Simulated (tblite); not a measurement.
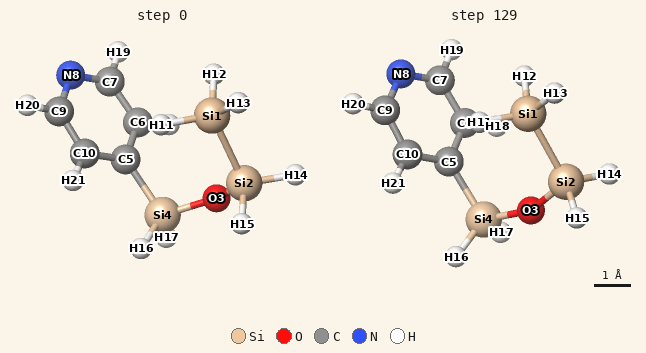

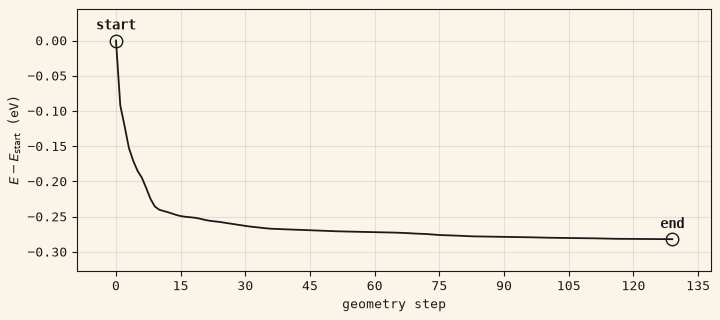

First and last geometry of a relaxation of C5H11NOSi3, with the history of the run. A ball-and-stick model, seen from a free direction.

These are results of GFN2-xTB geometry optimisation, gas phase in tblite 0.8.0, not measurements. 

Question: Read the history and describe the run.

Answer: It converged. Over 129 geometry steps the energy falls by 0.282 eV. The largest move after the best rigid fit is that of O3, 0.56 Å. By element the largest moves are O 0.56 Å, H 0.53 Å, C 0.32 Å, Si 0.30 Å, N 0.28 Å. Some distances before and after: O3–Si4 1.667 → 1.616 Å, N8–C9 1.357 → 1.322 Å, Si4–H16 1.494 → 1.461 Å, Si1–H11 1.499 → 1.469 Å. Among the angles between lasting bonds that change: Si2–O3–Si4 140.3° → 156.6°, Si1–Si2–H14 109.4° → 115.8°, O3–Si2–H14 108.8° → 103.1°. Among other motions, torsion angles change about O3–Si4 by about 65°, Si2–O3 by about 65°.

```csv
step,"E − E(0), eV"
0,0.0000
1,-0.0922
2,-0.1215
3,-0.1526
4,-0.1707
5,-0.1850
6,-0.1947
7,-0.2092
8,-0.2248
9,-0.2355
10,-0.2401
16,-0.2501
23,-0.2568
29,-0.2622
35,-0.2667
41,-0.2684
48,-0.2702
54,-0.2712
60,-0.2720
66,-0.2730
73,-0.2752
79,-0.2770
85,-0.2782
91,-0.2788
98,-0.2797
104,-0.2802
110,-0.2807
116,-0.2815
123,-0.2819
129,-0.2821
```

A run of the GFN2-xTB geometry optimisation behind this (21 atoms in its input) took 1.3 s on one thread of Arm Neoverse V2, with a peak memory of 0.24 GiB. The host was shared with other jobs, which can slow a run.
